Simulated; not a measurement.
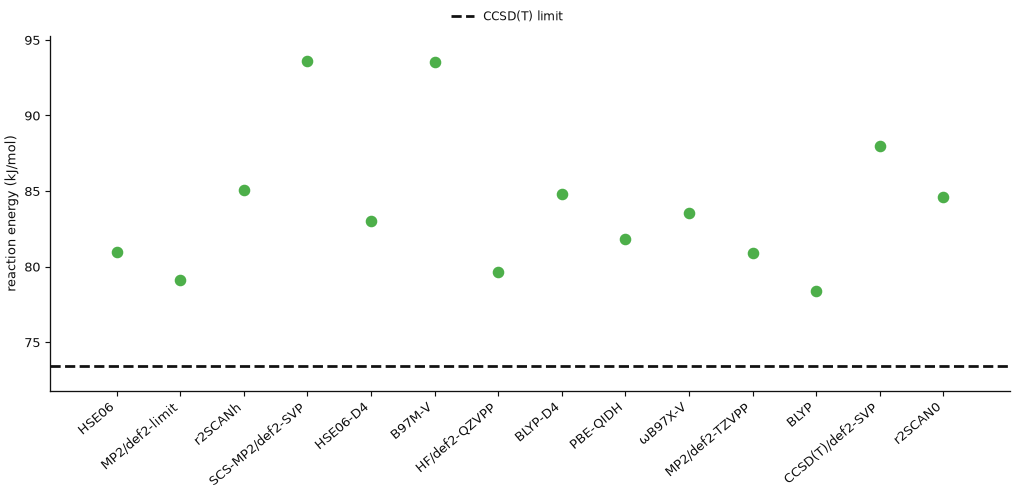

Electronic reaction energy of CH₅BSTe (CSB[TeH]) + InH₃ ([InH3]) → InBH₄Te ([InH2][BH][TeH]) + CH₄S (CS) (SMILES in brackets) at several levels (functionals in def2-TZVPP unless a basis is named), isolated molecules at PBE0-D4 triple-zeta geometries, minima by their frequencies, no zero-point or thermal terms. The line is frozen-core CCSD(T) at the basis limit (MP2 extrapolated from triple and quadruple zeta, plus CCSD(T) less MP2 in a smaller set). PBE-QIDH holds a correlation term that converges slowly with the basis, so part of the distance to the limit is basis error. No dispersion term is added to HSE06, r2SCANh, PBE-QIDH, BLYP and r2SCAN0. The distance of SCS-MP2/def2-SVP, MP2/def2-TZVPP and CCSD(T)/def2-SVP to the limit includes basis error. Core potentials past Kr.

Q: What range do the values span, the line included?

A: From 73.4 kJ/mol (CCSD(T) limit) to 93.6 kJ/mol (SCS-MP2/def2-SVP).

Q: Give the values.

A:
```
           level  kJ/mol  less CCSD(T) limit
           HSE06    80.9                 7.5
  MP2/def2-limit    79.1                 5.7
         r2SCANh    85.0                11.6
SCS-MP2/def2-SVP    93.6                20.2
        HSE06-D4    83.0                 9.6
          B97M-V    93.5                20.1
   HF/def2-QZVPP    79.7                 6.2
         BLYP-D4    84.8                11.4
        PBE-QIDH    81.9                 8.4
         ωB97X-V    83.5                10.1
  MP2/def2-TZVPP    80.9                 7.5
            BLYP    78.4                 5.0
CCSD(T)/def2-SVP    88.0                14.5
         r2SCAN0    84.6                11.2
   CCSD(T) limit    73.4                 0.0
```

Caveats: outer-core shells are correlated without core-valence functions, which makes the correlated values less sure; spin-orbit coupling is left out, and with In and Te it can shift these values; one conformer of each flexible molecule.
